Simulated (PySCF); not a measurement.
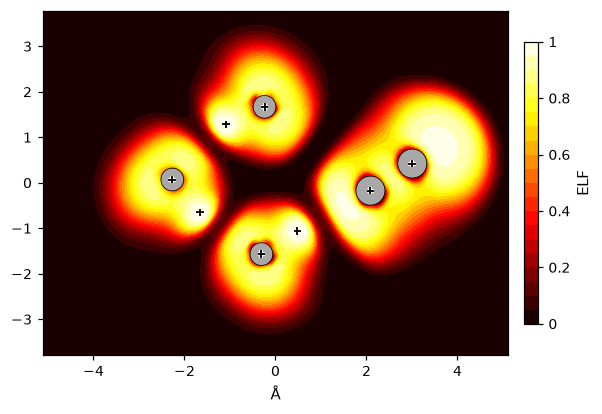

The ELF on a plane through atoms (crosses mark nuclei in the plane; grey discs cover the cores).

Level of theory: wB97M-D3(BJ)/def2-TZVPD, SCF density, gas phase in PySCF 2.14.0.

Candidates:
A. N$_{2}$···HF···HF···HF (SMILES N#N.F.F.F)
B. CH$_{3}$O$_{2}$···H$_{2}$O (SMILES O=CO.[OH3+]) (charge +1)

> Which candidate gave the map?

Candidate A: N$_{2}$···HF···HF···HF on the molecular plane, which holds N, F and H. F3···H6 (1.64 Å): the ELF dips to about 0.10 between them: a closed-shell contact with the geometry of a hydrogen bond. N–N (1.10 Å): the ELF peaks at about 0.90 between the atoms; a short, multiple covalent bond.

Run times: of two timed runs behind this (inputs of 8 to 9 atoms), the shorter took 52 s of wall time and the longer 59 s, on one thread of Arm Neoverse V1. The hosts were shared, so the times are rough.
